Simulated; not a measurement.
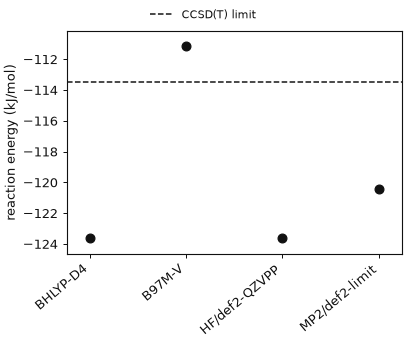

Electronic reaction energy of SnNH₂Cl₂F ([NH2][Sn]([F])([Cl])[Cl]) + Si₂NH₆Cl (N[SiH]([SiH3])Cl) → SnSiH₃Cl₂F ([F][Sn]([SiH3])([Cl])[Cl]) + SiN₂H₅Cl (N[SiH](N)Cl) (SMILES in brackets) at several levels (functionals in def2-TZVPP unless a basis is named), isolated molecules at PBE0-D4 triple-zeta geometries, minima by their frequencies, no zero-point or thermal terms. The line is frozen-core CCSD(T) at the basis limit (MP2 extrapolated from triple and quadruple zeta, plus CCSD(T) less MP2 in a smaller set). Core potentials past Kr. The limit lies 4.1 kJ/mol from CCSD(T)/def2-TZVPP, so the line itself is uncertain by a part of that.

**What do zero-point energy and temperature add?**

Zero-point change 2.8 kJ/mol; at 298.15 K and 1 bar the CCSD(T) limit plus thermal terms gives an enthalpy of reaction of −111.2 and a free energy of −108.7 kJ/mol (harmonic PBE0-D4 modes, ideal gas).

**Give the values.**

```csv
level,kJ/mol,less CCSD(T) limit
BHLYP-D4,−123.6,−10.1
B97M-V,−111.2,2.3
HF/def2-QZVPP,−123.6,−10.2
MP2/def2-limit,−120.4,−6.9
CCSD(T) limit,−113.5,0.0
```

Caveats: outer-core shells are correlated without core-valence functions, which makes the correlated values less sure; spin-orbit coupling is left out, and with Sn it can shift these values.
